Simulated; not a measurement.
# Run report: CH4OSSn, single-point calculation

System: CH4OSSn, SMILES C[S][Sn][OH].
Method: CCSD/def2-SVP, RHF, core potentials def2-SVP.

The geometry comes from this level: PBE0-D4/def2-TZVP.

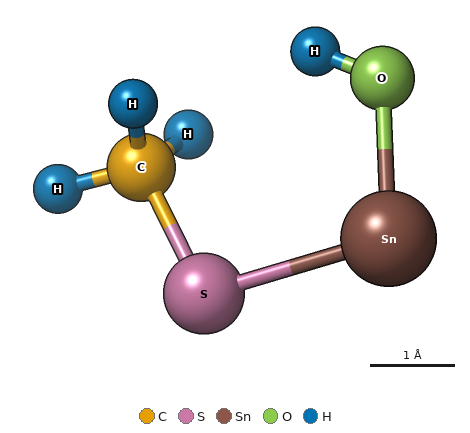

The structure (ball-and-stick view, seen at a tilt). Sticks mark near contacts.

Input file:
```yaml
crystal:
  periodic: [false, false, false]
  atoms:
    - {symbol: C, position_ang: [-0.402900, 0.808400, 0.611000]}
    - {symbol: S, position_ang: [-1.528900, 0.160600, -0.654800]}
    - {symbol: Sn, position_ang: [-0.280900, -1.598800, -1.795900]}
    - {symbol: O, position_ang: [1.412300, -1.480500, -0.775600]}
    - {symbol: H, position_ang: [-0.123100, 0.035500, 1.327900]}
    - {symbol: H, position_ang: [-0.934900, 1.594200, 1.147100]}
    - {symbol: H, position_ang: [0.490200, 1.245300, 0.162600]}
    - {symbol: H, position_ang: [1.460400, -0.821700, -0.078100]}
basis:
  gaussian:
    orbitals: def2-SVP
correlation:
  method: ccsd
  frozen_orbitals: {C: 1, H: 0, O: 1, S: 5, Sn: 4}
accuracy: high
scf:
  omitted_lower_state_checks: [cluster_reference, increment]
```

Launched with:
```bash
dft run input.yaml --threads 1 --pin off --max-ram 2610MiB --events-out events.jsonl --progress --plain --runs-dir runs
```

Output:
```
Functional definition: HF
  name "HF"
  exchange = exact_x
  correlation = 0
these checks for a lower state are left out or cut short: cluster_reference, increment
2180 factors; integrals over basis functions are off by at most 3.6e-9 eV
mean field evaluation 1: about -19745.4353 eV, gradient 3.9e1 eV
mean field evaluation 2: about -19745.5714 eV, gradient 3.9e1 eV
mean field evaluation 4: about -19749.0460 eV, gradient 3.2e0 eV
mean field evaluation 8: about -19749.1020 eV, gradient 2.8e-1 eV
mean field evaluation 16: about -19749.1027 eV, gradient 2.5e-8 eV
mean field -19749.10267585 eV, -725.7661369148 hartree, gradient 2.8e-8 eV, S^2 0.000000; 0 other end points of the search recorded, 0 dependent functions left out
11 core orbitals not correlated: weight in the atoms' cores, before any rotation towards them, 1.000 or more for the frozen orbitals, at most 0.000 for the correlated occupied ones
reference -19749.10267585 eV, -725.7661369148 hartree; 17, 17 occupied and 64, 64 virtual orbitals, 2180 factors
second order -15.18123359 eV of doubles, -0.00000000 eV of singles
cycle   1  -15.70395956 eV  change   -5.2e-1 eV  update   1.1e-1
cycle   2  -16.13475996 eV  change   -4.3e-1 eV  update   3.9e-2
cycle   3  -16.27955283 eV  change   -1.4e-1 eV  update   2.5e-2
cycle   4  -16.27898844 eV  change    5.6e-4 eV  update   7.7e-3
cycle   5  -16.27324425 eV  change    5.7e-3 eV  update   3.8e-3
cycle   6  -16.27381680 eV  change   -5.7e-4 eV  update   1.4e-3
cycle   7  -16.27335738 eV  change    4.6e-4 eV  update   4.2e-4
cycle   8  -16.27330101 eV  change    5.6e-5 eV  update   1.2e-4
cycle   9  -16.27333739 eV  change   -3.6e-5 eV  update   4.4e-5
cycle  10  -16.27332792 eV  change    9.5e-6 eV  update   1.8e-5
cycle  11  -16.27332676 eV  change    1.2e-6 eV  update   8.4e-6
cycle  12  -16.27333322 eV  change   -6.5e-6 eV  update   3.6e-6
cycle  13  -16.27333332 eV  change   -9.7e-8 eV  update   1.6e-6
cycle  14  -16.27333466 eV  change   -1.3e-6 eV  update   6.4e-7
cycle  15  -16.27333477 eV  change   -1.1e-7 eV  update   2.7e-7
cycle  16  -16.27333455 eV  change    2.2e-7 eV  update   1.2e-7
cycle  17  -16.27333455 eV  change    8.8e-9 eV  update   6.1e-8
cycle  18  -16.27333453 eV  change    1.5e-8 eV  update   3.7e-8
cycle  19  -16.27333514 eV  change   -6.1e-7 eV  update   1.4e-7
cycle  20  -16.27333516 eV  change   -2.0e-8 eV  update   3.6e-8
cycle  21  -16.27333519 eV  change   -2.7e-8 eV  update   1.1e-8
cycle  22  -16.27333519 eV  change   -6.2e-9 eV  update   4.0e-9
cycle  23  -16.27333520 eV  change   -1.2e-9 eV  update   1.4e-9
Total energy: -19765.37601104 eV, -726.3641709528 hartree
Checks for a lower state left out: cluster_reference, increment
```

Summary:

```tsv
quantity	value
outcome	converged
total energy	−726.364171 hartree
SCF energy	−725.766137 hartree
MP2 energy	−726.324037 hartree
CCSD energy	−726.364171 hartree
correlation energy	−0.598034 hartree
basis functions	92
T1 diagnostic	0.015
SCF solution under orbital rotations	stable
hardware	1 thread of Arm Neoverse V2, 24 GiB of memory available, shared host
wall time	27 s
peak memory	0.6 GiB
```
